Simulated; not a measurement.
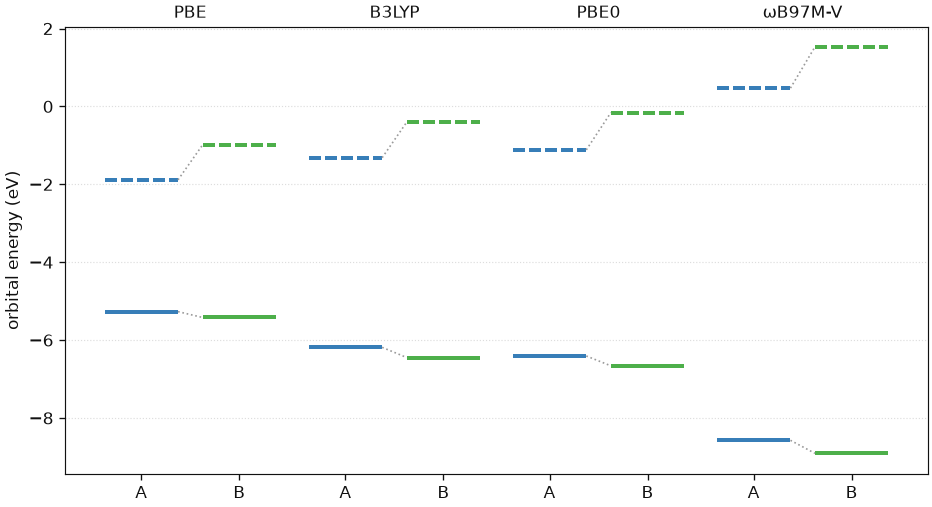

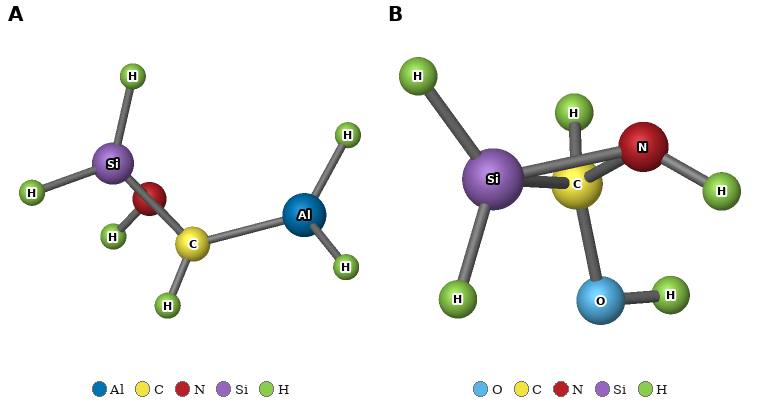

One change: A, CH₆AlNSi (SMILES [AlH2][C@@H]1N[SiH2]1), becomes B, CH₅NOSi (SMILES O[C@@H]1N[SiH2]1). AlH₂ on C is replaced by OH. HOMO (solid) and LUMO (dashed) computed in def2-TZVPP at PBE0-D4/def2-TZVP geometries, both minima by their frequencies, gas phase. Empty levels above zero depend strongly on the basis.

**What does the change do to HOMO and LUMO?**

PBE: the HOMO falls by 0.15 eV, the LUMO rises by 0.89 eV, and the separation goes from 3.38 to 4.43 eV. B3LYP: the HOMO falls by 0.26 eV, the LUMO rises by 0.91 eV, and the separation goes from 4.87 to 6.04 eV. PBE0: the HOMO falls by 0.25 eV, the LUMO rises by 0.95 eV, and the separation goes from 5.29 to 6.50 eV. ωB97M-V: the HOMO falls by 0.33 eV, the LUMO rises by 1.06 eV, and the separation goes from 9.04 to 10.44 eV.

**Do the functionals agree on the effect?**

They agree on the direction for both levels; the HOMO shift lies between −0.33 and −0.15 eV and the LUMO shift between 0.89 and 1.06 eV, while the separations themselves differ by up to 6.0 eV between functionals.
